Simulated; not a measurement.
# Electron bands of 1T-PbI₂ bilayer

1T-PbI₂ bilayer, a = 4.552 Å in the plane. These bands were computed with PBE (a plane-wave cutoff of 420 eV and 12 × 12 × 1 k-points). Zero is the top of the valence band.

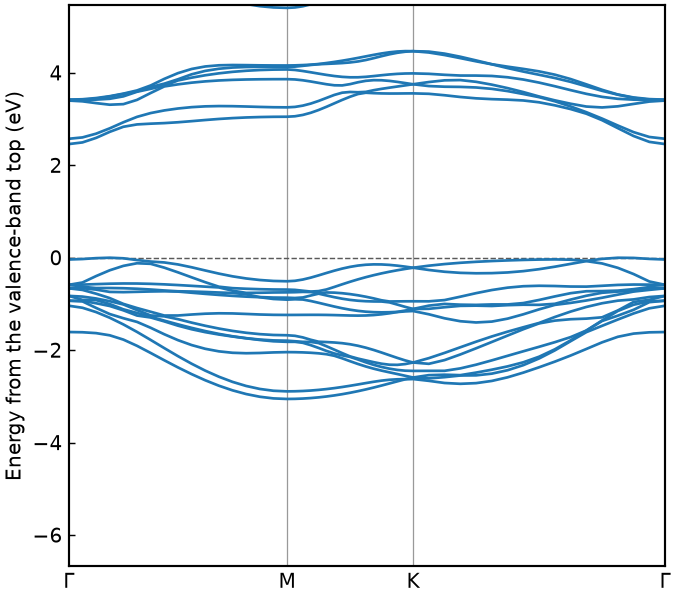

## Questions

1. Where on the path does the valence band peak?
2. Where does the lowest empty state lie?
3. Is the gap on this path direct, and how large is it?

## Answers

1. Between Γ and M (about 19 % of the way from Γ). Another maximum, between Γ and K (about 19 % of the way from Γ), lies only 1 meV lower.
2. At Γ.
3. Indirect, 2.46 eV; the smallest vertical gap is 2.50 eV.

PBE as a rule gives too small a gap, so the measured one is probably larger. Spin–orbit coupling is left out.

Measured cost: 39 s on 4 threads of Arm Neoverse V2, shared host (SCF, bands and DOS, PBE-D3(BJ), PbI2, 6 atoms, k-mesh 12×12×1, cutoff 420 eV).
